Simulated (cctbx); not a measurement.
# Structure factors of CdGeAs₂: free atoms against the crystal

CdGeAs₂ (space group I4̄2d, No. 122); a = 6.061 Å and c = 11.437 Å. Static structure factors of the conventional cell, from a PBE density from GPAW (a 450 eV cutoff and 4 × 4 × 4 k-points), are set against those of free spherical atoms at the same places. The geometry is the one relaxed with PBE.

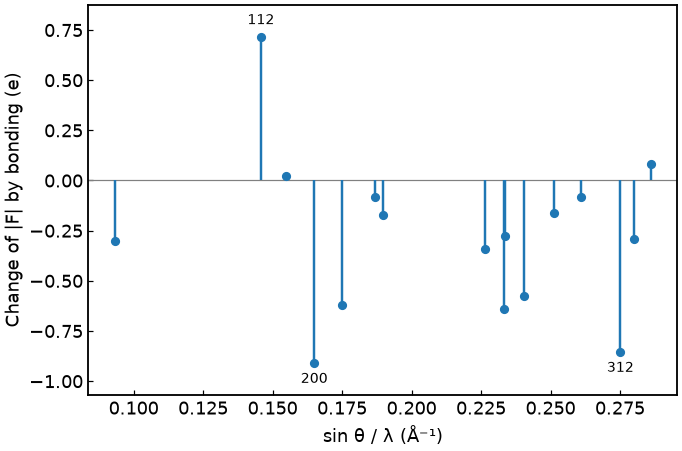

Among the reflections shown the largest change is on 200: |F| goes from 56.22 to 55.31 e, a change of −1.6 %.

| reflection | d (Å) | free atoms (e) | crystal (e) | change (e) |
| --- | --- | --- | --- | --- |
| 101 | 5.355 | 23.40 | 23.10 | −0.304 |
| 112 | 3.429 | 358.76 | 359.48 | 0.717 |
| 103 | 3.227 | 58.84 | 58.86 | 0.020 |
| 200 | 3.030 | 56.22 | 55.31 | −0.911 |
| 004 | 2.859 | 49.66 | 49.03 | −0.623 |
| 202 | 2.678 | 5.72 | 5.64 | −0.081 |
| 211 | 2.638 | 65.53 | 65.36 | −0.170 |
| 213 | 2.209 | 37.94 | 37.60 | −0.343 |

Unless a measurement is named, the values are calculated.

Wall times in the study that this comes from, which may hold more runs than are used here (CdGeAs2), on shared hosts:

| program | run | level | atoms | k-mesh | cutoff | hardware | wall time |
| --- | --- | --- | --- | --- | --- | --- | --- |
| GPAW | SCF and density | PBE | 8 | 4×4×4 | 450 eV | 4 MPI ranks of Arm Neoverse N1 | 45 s |
| cctbx | structure factors | – | – | – | – | 1 thread of Arm Neoverse N1 | 0.5 s |

Each time is that of one step. Some steps read the files of earlier runs, which need not all be listed here.
